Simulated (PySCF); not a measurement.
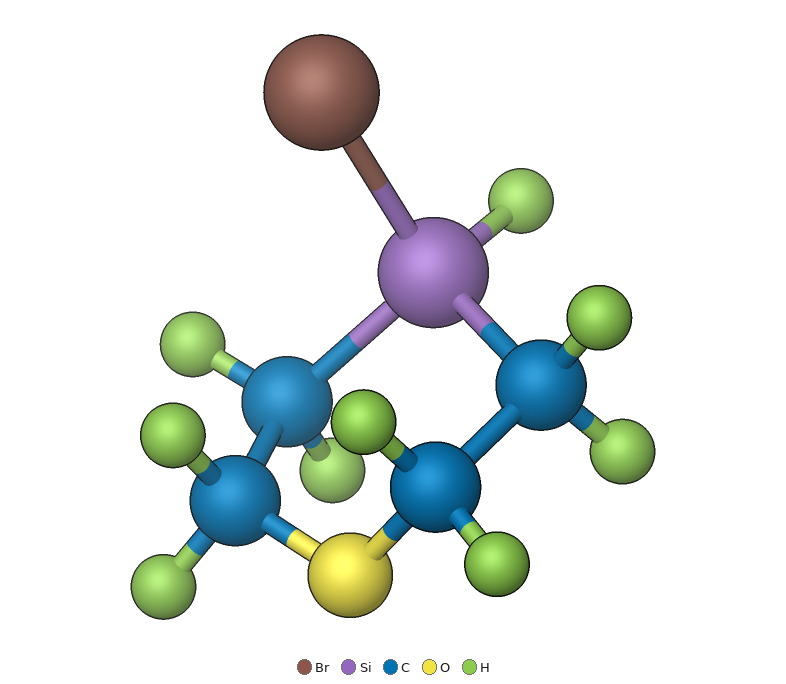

The computed structure is the end point of a GFN2-xTB optimisation. No frequency run is at hand to confirm it as a minimum. Level of theory: PBE0/def2-SVPD, gas phase (PySCF 2.14.0). Excitations: vertical, linear response.

What is the dipole moment?

Answer. 1.06 D.

Give the HOMO–LUMO gap at this level.

Answer. 7.70 eV.

What is the mean static polarisability?

Answer. 95.0 bohr³.

What is the HOMO energy (Kohn–Sham orbital)?

Answer. −7.57 eV.

The geometry is semi-empirical. Around Br, Si such bond lengths and angles can be off by a tenth of an ångström or more and by several degrees, and values that hang on the shape move with them.

The TDDFT PBE0/def2-SVPD run behind this (16 atoms in its input) took 2.4 min (wall time) on one thread (processor not recorded).
